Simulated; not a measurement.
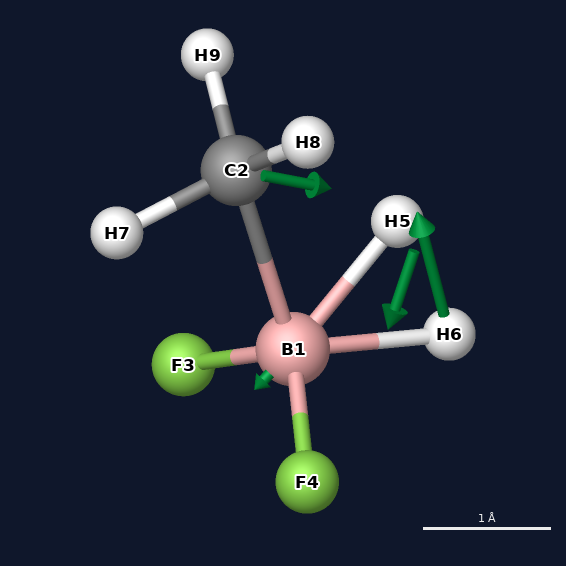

Arrows show the forces on the atoms, 0.8 Å of arrow for 1 eV/Å; forces under a tenth of the largest aren't drawn. Level of theory: PBE0-D4/def2-SVP.

On which atom is the force largest, and how large is it?

On H6: 1.23 eV/Å.

List the force components in the frame of the picture (x right, y up, z towards the viewer), in eV/Å.

| atom | Fx | Fy | Fz |
| --- | --- | --- | --- |
| B1 | −0.15 | −0.16 | 0.00 |
| C2 | 0.68 | −0.13 | −0.41 |
| F3 | 0.02 | 0.02 | 0.03 |
| F4 | 0.00 | 0.04 | −0.01 |
| H5 | −0.26 | −0.78 | −0.25 |
| H6 | −0.27 | 1.02 | 0.64 |
| H7 | −0.01 | 0.01 | 0.01 |
| H8 | −0.01 | −0.01 | −0.01 |
| H9 | 0.00 | −0.01 | 0.00 |

The PBE0-D4/def2-SVP run behind this (9 atoms in its input) took 29 s of wall time on 4 threads of Arm Neoverse V1. The host was shared, so the time is rough. The program was a development build.
